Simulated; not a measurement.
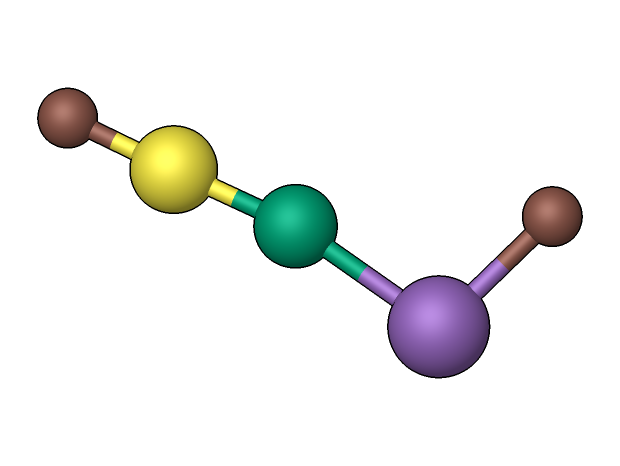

The picture comes from a calculation with the program.

Colours: boron yellow, carbon teal, silicon purple, hydrogen brown.

The species has charge −1 and is a spin singlet.

Identify the structure.

Formula CH2BSi(-). All atoms lie on one plane. Coordination, clear cases only: 1 B linear; 1 Si bent.

Timing: the PBE0-D4/def2-TZVPD run behind this (5 atoms in its input) needed 11 s (wall time) on 2 threads of Arm Neoverse V2. The host was shared, so the time is rough. The program was a development build.
